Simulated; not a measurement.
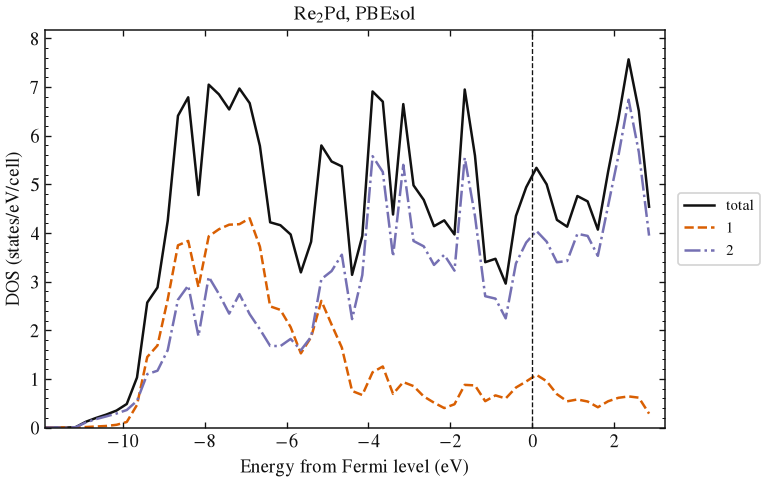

Density of states. Energies are counted from the Fermi level. The partial curves are projected on Löwdin-orthogonalised atomic shells.

Calculation on Re₂Pd, space group I4/mcm (No. 140), 6 atoms in the cell; a = 4.64 Å, b = 4.64 Å, c = 4.64 Å, α = 105.42°, β = 105.42°, γ = 117.91°.

Level of theory: DFT with PBEsol, PAW plane waves, no spin polarisation, 9×9×9 k mesh, 420 eV cutoff, Fermi-Dirac smearing of 0.1 eV.

**Assign each number in the legend. The candidates: Pd, Re.**

1 is Pd; 2 is Re.

**Metal or insulator, and how many states lie at the Fermi level?**

It is a metal. The density of states at the Fermi level is about 5.1 per eV and cell (mean within 0.25 eV), or 0.86 per atom.

The structure was built from a prototype or by substitution, so it need not be a known phase. The atoms aren't at rest in this cell (largest force 3.4 eV/Å), so the relaxed material can differ. The cell is at 87 GPa in this functional. Spin-orbit coupling is left out, which matters for Re.

Timing: the run behind this (6 atoms in its input) took 81 s on one thread (processor not recorded). The program was a development build.
